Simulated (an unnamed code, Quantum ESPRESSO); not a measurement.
# Evanescent states of MgTe, zinc blende type, lattice constant set to 6.412 Å, part 4 of 4

How good a tunnel barrier is MgTe, zinc blende type, lattice constant set to 6.412 Å?

Quantum ESPRESSO 7.5; plane-wave DFT, LDA, GBRV ultrasoft pseudopotentials; cross-check by the unnamed code with PAW datasets.

So far. Step 2 (Ground state): The run needed 9 iterations to bring the estimated error under 1e-09 Ry.

The structure was built from a prototype and need not be the compound's stable phase.

### 6. Cross-check with the unnamed code

A second code with its own PAW datasets, on the same atoms.

Level of this step: plane-wave DFT, LDA, unnamed-code PAW (unnamed code).

input.yaml

```yaml
crystal:
  lattice:
    - [4.533968681, 0.0, 0.0]
    - [0.0, 4.533968681, 0.0]
    - [0.0, 0.0, 6.412]
  atoms:
    - { symbol: Mg, position: [0.0, 0.0, 0.0] }
    - { symbol: Te, position: [0.5, 0.0, 0.25] }
    - { symbol: Mg, position: [0.5, 0.5, 0.5] }
    - { symbol: Te, position: [0.0, 0.5, 0.75] }
kpoints:
  mp_grid: { grid: [6, 6, 4] }
hamiltonian:
  xc: lda
scf:
  occupations: { method: fixed }
  convergence: { dr2_threshold: 1.0e-09 }
output:
  transmission:
    leads: [[0, 0]]
    kpoints: [[0, 0], [0.5, 0], [0.5, 0.5], [0.25, 0]]
    e_range: [-2.04, 4.93]
    de: 0.17
```

Launch:

```sh
> dft run input.yaml --threads 2 --pin off --max-ram 4096MiB --backend cpu --events-out ev --progress --plain --runs-dir out
```

Numbers of over 12 decimals in the logs are rounded to 6 here.

The log of the run:

```text
Engine: dft, x86_64-unknown-linux-gnu
Pseudopotentials: kind: paw
Pseudopotential: Mg, paw, valence charge 10, recommended cutoff 420 eV (normal), Mg.paw
Pseudopotential: Te, paw, valence charge 16, recommended cutoff 420 eV (normal), Te.paw
Functional definition: SPW92
  exchange = slater_x
  correlation = pw_c
Crystal: 4 atoms, lattice volume = 131.811 Å³
Basis set: ecut = 420 eV, 2541 PW (Γ)
Bands: 32, of which v1, the nominal top of the filled ones, is band 26 counted from 1 (25 counted from 0)
Symmetry: 16 space group operations
Space group: F-43m (ITA 216), of the structure as read, at distance tolerance 5.1e-5 Å
k-points: 30 of 144 (time reversal used)
Non-local potential: Mg, projectors of the file, l = 0: 3, l = 1: 2, l = 2: 1
Non-local potential: Te, projectors of the file, l = 0: 2, l = 1: 2, l = 2: 2, l = 3: 2
PAW form: soft (Blöchl's): semilocal exchange-correlation on the pseudo side does not see the compensation charge
PAW frozen core: Mg, regenerated for the run's functional, and the local potential with it (the file was generated under x = pbe(κ = 0.804, μ = 0.219515), c = pbe(β = 0.066725))
PAW frozen core: Te, regenerated for the run's functional, and the local potential with it (the file was generated under x = pbe(κ = 0.804, μ = 0.219515), c = pbe(β = 0.066725))
PAW one-centre angular grid: Mg, 110 points (default); XC on 64 Gauss nodes
PAW one-centre angular grid: Te, 590 points (default); XC on 64 Gauss nodes
Initial density: superposition of atomic densities (neutral atoms: chi_scale 0, normalization atom), corrected by the library's trained network
Initial wavefunctions: pseudopotential atomic-orbital guess
Functional: x = slater, c = lda
SCF iter   1: F=—  HF=-17460.981272 eV  |F-HF|=—  |Δ(HF+E_count)|=         —  Δρ=5.05e-3  dr2=1.28e-2  ethr=1.77e-3  ⟨swp⟩=5.0  Hψ=3485  notcnv=0  defer=118
preconditioner: auto → Resta (q_TF=auto, 2.337 Å⁻¹)  ε∞=3.3  [insulator: Δε(μ)=2.291 eV  Ē_g=8.600 eV  n_scr=28 (ndim 8)  ℏωp=12.9 eV  f_vac=0.107  ε∞_Penn≈3.3]
SCF iter   2: F=—  HF=-17460.972842 eV  |F-HF|=—  |Δ(HF+E_count)|=   8.43e-3  Δρ=2.17e-3  dr2=2.99e-3  ethr=2.46e-5  ⟨swp⟩=2.0  Hψ=2040  notcnv=0  defer=120
SCF iter   3: F=—  HF=-17460.972359 eV  |F-HF|=—  |Δ(HF+E_count)|=   4.82e-4  Δρ=5.75e-4  dr2=3.34e-4  ethr=5.75e-6  ⟨swp⟩=2.0  Hψ=1738  notcnv=0  defer=120
SCF iter   4: F=—  HF=-17460.972384 eV  |F-HF|=—  |Δ(HF+E_count)|=   2.43e-5  Δρ=5.83e-5  dr2=8.37e-6  ethr=6.43e-7  ⟨swp⟩=1.0  Hψ=903  notcnv=0  defer=92
SCF iter   5: F=—  HF=-17460.972385 eV  |F-HF|=—  |Δ(HF+E_count)|=   1.65e-6  Δρ=2.48e-5  dr2=7.68e-7  ethr=1.61e-8  ⟨swp⟩=2.9  Hψ=1596  notcnv=0  defer=64
SCF iter   6: F=—  HF=-17460.972386 eV  |F-HF|=—  |Δ(HF+E_count)|=   9.38e-7  Δρ=5.25e-6  dr2=7.47e-8  ethr=1.48e-9  ⟨swp⟩=2.0  Hψ=1024  notcnv=0  defer=58
SCF iter   7: F=—  HF=-17460.972386 eV  |F-HF|=—  |Δ(HF+E_count)|=   4.11e-8  Δρ=1.15e-6  dr2=3.36e-9  ethr=1.44e-10  ⟨swp⟩=2.0  Hψ=1080  notcnv=0  defer=58
SCF iter   8: F=-17460.972386 eV  HF=-17460.972386 eV  |F-HF|=2.55e-11  |Δ(HF+E_count)|=  5.35e-10  Δρ=1.91e-7  dr2=5.80e-11  ethr=1.92e-12  ⟨swp⟩=10.1  Hψ=4309  notcnv=0
SCF 1 converged in 8 iterations: F = -17460.972386 eV  dr2 = 5.80e-11
  greatest PAW one-centre occupation: 1.000 electrons in one spin orbital (limit 2), on the Mg atom at site 2 (counted from 0), in its partial waves of l = 0
transmission: 10 of 40 steps passed
transmission: 20 of 40 steps passed
transmission: 30 of 40 steps passed
transmission: 40 of 40 steps passed
SCF converged after 8 iterations
Free energy (F): -17460.972386 eV
Harris-Foulkes:  -17460.972386 eV  (|F-HF|=2.55e-11)
Internal energy: -17460.972386 eV  (E = F + TS)
E sigma→0 (E₀):  -17460.972386 eV
Fermi energy:    4.281444 eV
--- Per-component energies (eV) ---
  E_band       = -1334.233411
  E_kinetic    = 516.327810
  E_local      = -6579.245061  (includes V_loc(G=0)·N_el)
  E_nonlocal   = -415.383120
  E_hartree    = 3127.369641
  E_xc         = -305.275574
  E_vxc        = -284.665954  (∫ρ·V_xc dr)
  E_paw        = -9564.613597  (= ΣΔE_a)
  E_vpaw       = -826.006287  (= ΣTr[D̂ρ^β])
  E_aug_tail   = -0.000370  (compensation charges beyond the density's cutoff)
  E_ewald      = -4241.810395
  E_core_change = 1.658281  (= ΣΔE_core)
  E_smearing   = -0.000000  (= −TS)
  E_closure    = -0.000000  (closes the sum)
  Σ components = -17460.972386   (vs F -17460.972386, Δ=0.00e0)
--- Band table (eV; the first three rows and the last of 30) ---
  k-point 0: bands = [... 22 lower, 3.0600, 4.2813, 4.2814, 4.2814, 6.5713, 6.9694, 7.7247, 9.7220, ... 2 higher]
  k-point 1: bands = [... 22 lower, 3.2002, 3.4563, 4.0476, 4.0476, 7.3164, 7.5549, 7.9385, 9.1428, ... 2 higher]
  k-point 2: bands = [... 22 lower, 3.5805, 3.5805, 3.5805, 3.5805, 8.1456, 8.1456, 8.4131, 8.4131, ... 2 higher]
  k-point 29: bands = [... 22 lower, 2.3227, 2.3227, 2.7695, 2.7695, 8.7555, 8.7555, 9.9247, 9.9247, ... 2 higher]
--- Transmission ---
  basis      : 177 plane waves across, 10 finite elements along
  points     : 4, as listed
  energies   : 42 from -2.040000 to 4.930000 eV about the Fermi level, 0.170000 eV apart; the leads are filled to 1.144945 eV, and channels, transmission and decay are at 1.190000 eV
  crystal 0  : Te2Mg2, at the sites [0, 0], period 6.4120 Å: whole cells are its period
    offset         : up to 0.0000 Å between an atom of the period and one for which it stands
    channels       : 0.000000e0 a spin
    conductance    : none, the energies end too early or step too widely for 300 K: set another output.transmission.e_range or a lower de, or, where they end at an eighth of basis.ecutwfc, a higher one
    slowest decay  : 0.1586 /Å at (0.0000, 0.0000)
```

Wall time 33 s (2 threads of Intel Xeon Platinum 8488C (Sapphire Rapids), shared host); peak memory 0.6 GiB.

This step gave:

```
free energy                                      : -17460.9724 eV
gap by band count                                : 2.290 eV
symmetry operations                              : 16
slowest decay at the grid energy nearest mid-gap : 0.1586 Å⁻¹
peak of the smallest κ at the zone centre        : 0.1587 Å⁻¹
peak of the smallest κ at (1/2, 0)               : 0.2601 Å⁻¹
peak of the smallest κ at (1/2, 1/2)             : 0.3320 Å⁻¹
peak of the smallest κ at (1/4, 0)               : 0.2798 Å⁻¹
valence top, on the run's zero                   : 4.281 eV
```

K across = (0, 0) in the cell's reciprocal vectors; values within 0.0025 1/Å of each other count once, columns are sorted by size at each energy, a dash where no further value was kept. Im kz of the slowest decaying states against energy, zero at the highest filled level of the SCF mesh:

```csv
energy (eV),decay 1 (Å⁻¹),decay 2 (Å⁻¹),decay 3 (Å⁻¹)
-2.04,0.560,0.815,1.21
-1.53,0.353,0.769,1.16
-1.02,0.723,1.10,-
-0.51,0.674,1.04,-
0.00,0.00263,0.621,0.968
0.17,0.0867,0.189,0.602
0.68,0.148,0.338,0.542
1.19,0.159,0.402,0.473
1.70,0.137,0.389,0.434
2.21,0.0568,0.275,0.444
2.72,0.440,0.447,1.22
3.40,0.109,0.413,1.15
3.91,0.377,1.10,1.18
4.42,0.116,0.322,1.04
4.93,0.154,0.237,0.989
```

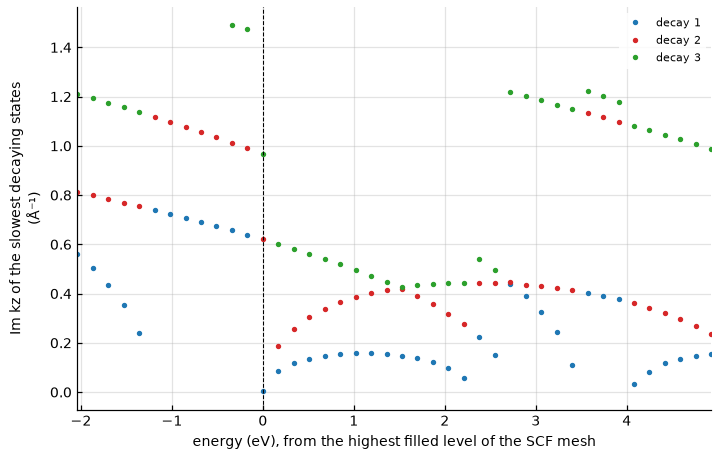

Im kz of the slowest decaying states, plotted against energy.

K across = (0, 0) in the cell's reciprocal vectors. The Re kz of states that move upwards by energy, zero at the highest filled level of the SCF mesh:

```
energy (eV)  channel 1 (Å⁻¹)  channel 2 (Å⁻¹)  channel 3 (Å⁻¹)
      -2.04            0.476                -                -
      -1.53           -0.390                -                -
      -1.02           -0.285            0.295            0.295
      -0.51           -0.392           -0.392           -0.179
       0.00                -                -                -
       0.17                -                -                -
       0.68                -                -                -
       1.19                -                -                -
       1.70                -                -                -
       2.21                -                -                -
       2.72           0.0731            0.146                -
       3.40            0.267            0.361                -
       3.91           -0.476            0.370            0.373
       4.42           -0.361                -                -
       4.93           -0.226                -                -
```

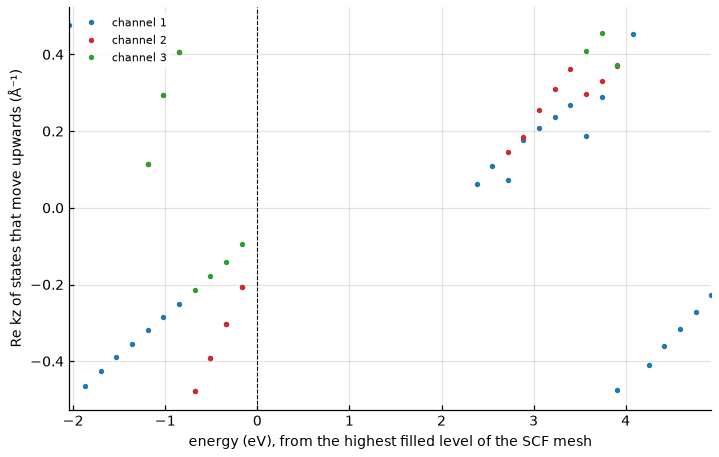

Re kz of states that move upwards against energy.

K across = (1/2, 0) in the cell's reciprocal vectors; values within 0.0025 1/Å of each other count once, columns are sorted by size at each energy, a dash where no further value was kept. The Im kz of the slowest decaying states by energy, zero at the highest filled level of the SCF mesh:

```csv
energy (eV),decay 1 (Å⁻¹),decay 2 (Å⁻¹),decay 3 (Å⁻¹)
-2.04,0.127,0.998,1.19
-1.53,0.895,1.14,-
-1.02,0.752,1.09,-
-0.51,0.369,1.04,-
0.00,0.177,0.618,0.978
0.17,0.201,0.652,0.958
0.68,0.245,0.696,0.898
1.19,0.260,0.701,0.835
1.70,0.254,0.687,0.768
2.21,0.225,0.660,0.698
2.72,0.163,0.621,1.45
3.40,0.503,0.556,1.38
3.91,0.389,0.492,1.33
4.42,0.181,0.412,1.28
4.93,0.129,0.303,1.23
```

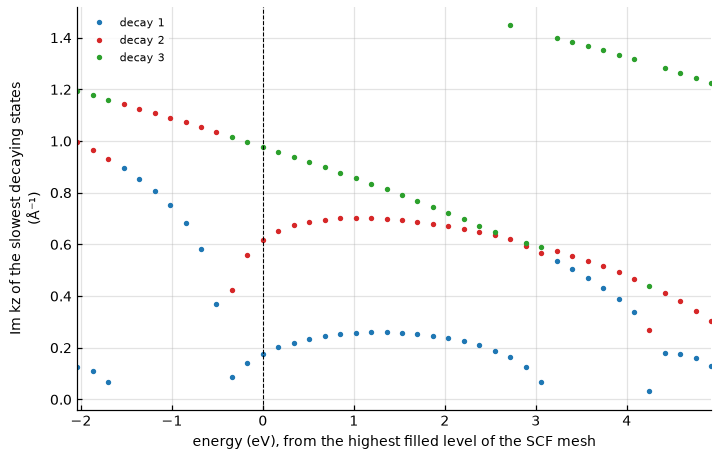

Im kz of the slowest decaying states against energy.

K across = (1/2, 1/2) in the cell's reciprocal vectors; values within 0.0025 1/Å of each other count once, columns are sorted by size at each energy, a dash where no further value was kept. Table of Im kz of the slowest decaying states by energy, zero at the highest filled level of the SCF mesh:

| energy (eV) | decay 1 (Å⁻¹) | decay 2 (Å⁻¹) | decay 3 (Å⁻¹) |
| --- | --- | --- | --- |
| -2.040 | 0.0865 | 0.392 | - |
| -1.530 | 0.0826 | - | - |
| -1.020 | 0.161 | 0.212 | - |
| -0.510 | 0.268 | 0.316 | - |
| 0.000 | 0.313 | 0.343 | - |
| 0.510 | 0.330 | 0.340 | - |
| 1.020 | 0.319 | 0.330 | - |
| 1.530 | 0.280 | 0.315 | 1.47 |
| 2.040 | 0.219 | 0.286 | 1.43 |
| 2.550 | 0.105 | 0.239 | 1.39 |
| 3.060 | 0.163 | 1.34 | - |
| 3.570 | 1.30 | - | - |
| 4.080 | 1.25 | 1.49 | - |
| 4.420 | 1.22 | 1.46 | - |

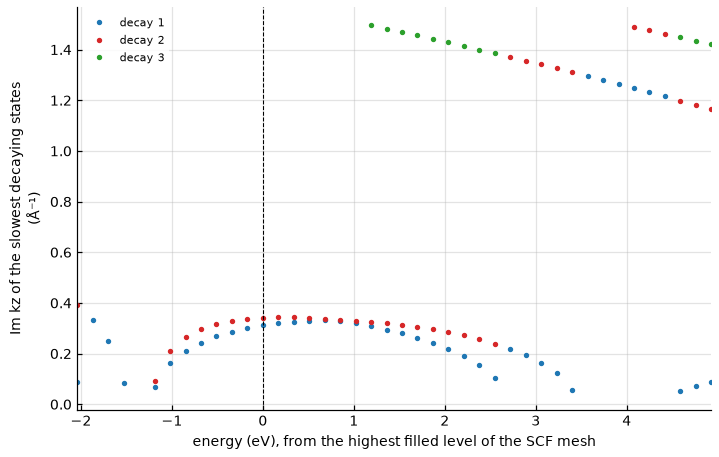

Im kz of the slowest decaying states, plotted against energy.

K across = (1/4, 0) in the cell's reciprocal vectors; values within 0.0025 1/Å of each other count once, columns are sorted by size at each energy, a dash where no further value was kept. Table of Im kz of the slowest decaying states by energy, zero at the highest filled level of the SCF mesh:

| energy (eV) | decay 1 (Å⁻¹) | decay 2 (Å⁻¹) | decay 3 (Å⁻¹) |
| --- | --- | --- | --- |
| -2.04 | 0.0388 | 0.670 | 1.02 |
| -1.70 | 0.564 | 0.979 | 1.34 |
| -1.19 | 0.114 | 0.315 | 0.921 |
| -0.85 | 0.122 | 0.882 | 1.25 |
| -0.34 | 0.821 | 1.19 | 1.27 |
| 0.00 | 0.149 | 0.164 | 0.780 |
| 0.34 | 0.215 | 0.351 | 0.737 |
| 0.85 | 0.262 | 0.477 | 0.670 |
| 1.19 | 0.276 | 0.529 | 0.623 |
| 1.70 | 0.278 | 0.545 | 0.588 |
| 2.04 | 0.268 | 0.487 | 0.625 |
| 2.55 | 0.234 | 0.384 | 0.702 |
| 2.89 | 0.192 | 0.293 | 0.676 |
| 3.23 | 0.111 | 0.141 | 0.646 |
| 3.74 | 0.0814 | 0.593 | 0.697 |
| 4.08 | 0.118 | 0.133 | 0.552 |
| 4.59 | 0.130 | 0.141 | 0.470 |
| 4.93 | 0.0914 | 0.107 | 0.321 |

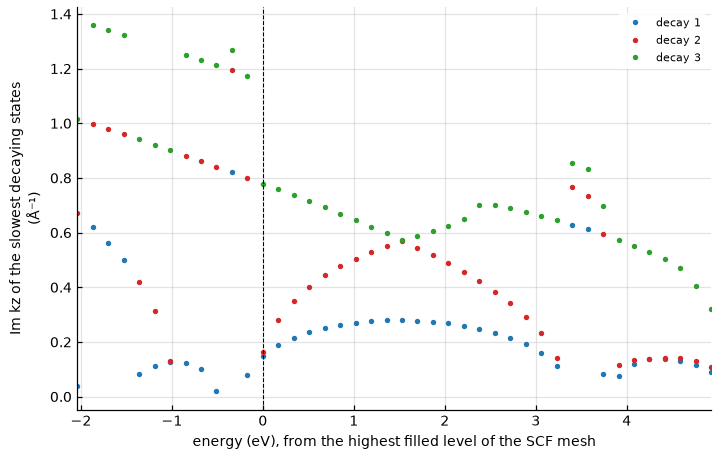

Im kz of the slowest decaying states, plotted against energy.

### 7. By hand

T falls as exp(−2κd). With κ = 0.159 1/Å, 10 Å of barrier pass exp(−2 × 0.159 × 10) = 0.042 of that channel, interfaces aside.

### 8. What came out

```json
{
 "gap on the SCF mesh": "2.29 eV",
 "smallest κ at mid-gap among the four k points, at the zone centre": "0.159 Å⁻¹",
 "peak of the smallest κ in the stop band at the zone centre": "0.159 Å⁻¹",
 "peak of the smallest κ in the stop band at (1/2, 0)": "0.258 Å⁻¹",
 "peak of the smallest κ in the stop band at (1/2, 1/2)": "0.328 Å⁻¹",
 "peak of the smallest κ in the stop band at (1/4, 0)": "0.278 Å⁻¹",
 "energy of the peak at the zone centre, over the highest filled level": "1.02 eV",
 "peak at the zone centre by the unnamed code": "0.159 Å⁻¹"
}
```

With a gap of 2.29 eV on the mesh, the smallest κ at mid-gap among the four k points, at the zone centre is 0.159 Å⁻¹ (LDA, GBRV ultrasoft). For a barrier with the Fermi level at mid-gap the slowest state found, at the zone centre, loses a factor of ten in probability every 7.2 Å or so. Stop bands away from the zone centre are mostly wider than the gap, so their peaks can lie above the conduction bottom. At the zone centre pwcond's peak is 0.159 and the unnamed code's 0.159 1/Å, 0 % apart. The cell is the a/√2 one, turned by 45°, with two primitive cells, so X along [001] folds onto kz = 0. A semilocal gap is too small, often by a third to a half and by more in narrow-gap crystals, so real barriers decay faster. Spin-orbit coupling is left out; depending on the atoms that carry the levels of interest, it can split and shift them by tens to hundreds of meV.

[Logs are printed without paths, hosts, clocks, repeated set-up lines and the standing remarks that a program may print on its own settings, such as how far it seeks lower states.]

[Hosts, paths, dates, database ids (printed as entryN), source tags and the programs' standing remarks are cut or masked in the printed files.]

[Maps of the electrostatic potential energy from the unnamed code leave out the sawtooth potential of an applied field or a dipole correction, so their vacuum need not be flat; planar profiles and work functions include it.]
